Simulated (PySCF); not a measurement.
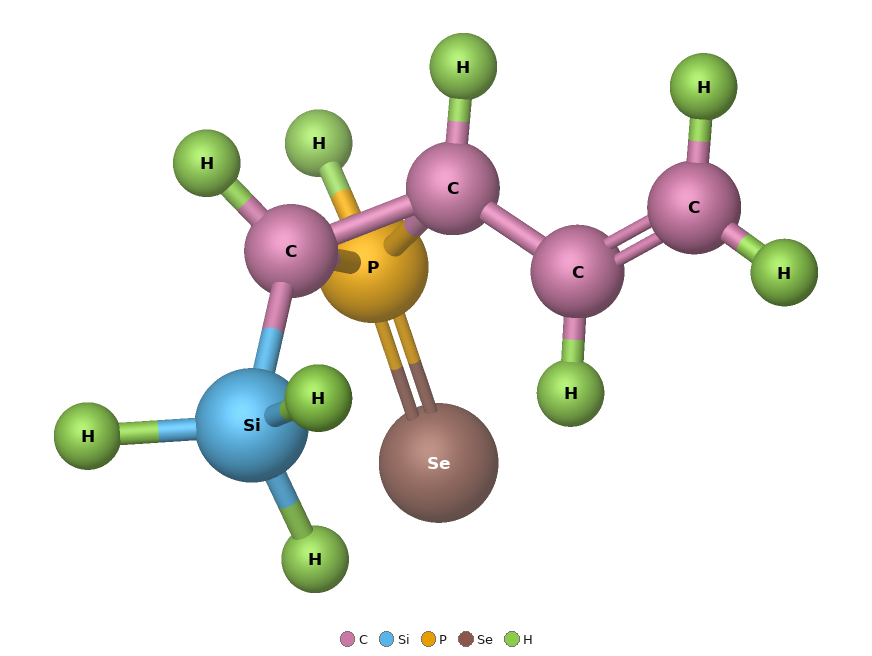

The computed structure is the end point of a GFN2-xTB optimisation. No frequency run is at hand to confirm it as a minimum. Level of theory: B3LYP/def2-SVPD, gas phase (PySCF 2.14.0). Excitations: vertical, linear response.

Estimate the HOMO–LUMO gap.

5.07 eV.

What is the dipole moment?

3.86 D.

Estimate the HOMO energy (Kohn–Sham orbital).

−5.97 eV.

What is the mean static polarisability?

132.9 bohr³.

The geometry is semi-empirical. Around P, Se, Si such bond lengths and angles can be off by a tenth of an ångström or more and by several degrees, and values that hang on the shape move with them.

Cost: the TDDFT B3LYP/def2-SVPD run behind this (16 atoms in its input) took 54 s on one thread of Arm Neoverse V1, with a peak memory of 0.95 GiB. The host was shared with other jobs, which can slow a run.
